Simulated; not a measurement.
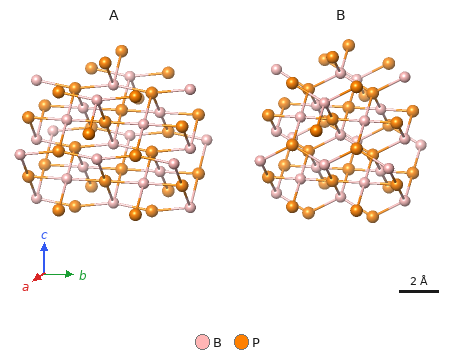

Two geometries of a crystal of BP (a generated structure, set up in Pmma) (coarse preliminary run), drawn at one scale. One is the start of a relaxation, the other its converged end. A ball-and-stick model of the atoms within 5.0 Å of the atom that moves most (axes of the cell of the calculation), seen slightly off an axis.

Method: DFT PBE, scalar-relativistic, plane waves, PAW. (plane-wave cutoff 420 eV; k-point mesh 4 × 6 × 6; occupations gaussian; smearing width 0.1 eV; no spin polarisation; cell and atoms relaxed; force threshold 0.04 eV/Å; at most 70 steps)

Q: Which of the two is the end point?

A: Structure A is the relaxed one. Over 9 accepted moves (12 points after the start) the energy falls by 4.129 eV per cell of the calculation. The largest force component goes from 2.3 to 0.0063 eV/Å. The pressure goes from 50.64 to −0.04 GPa. The line search rejected the trial step at point 6 of the run. The SCF was repeated twice at an unchanged geometry on a basis and grid sized afresh for the cell, which shifted the energy by 79.0 meV per cell of the calculation at most. The largest moves relative to the cell, 0.36 Å, are those of B atoms. By element the largest moves are B 0.36 Å, P 0.24 Å. The volume changes by +16.1 %, with a 6.131 → 6.231 Å (+1.6 %), b 3.491 → 4.179 Å (+19.7 %), c 3.305 → 3.155 Å (−4.5 %). Among the contacts that change: B–P 1.745 → 2.089 Å, B–P 2.625 → 2.283 Å, P–P 2.603 → 2.939 Å, B–P 1.931 → 2.153 Å. Bond angles that change, for instance: P–B–P 122.6° → 163.1°, B–P–B 122.6° → 163.1°, P–B–P 105.1° → 92.7°. The space group stays Pmma (No. 51). The run took 32 s on 1 thread of Intel(R) Xeon(R) 6975P-C (Granite Rapids) (shared host), peak memory 0.42 GiB.
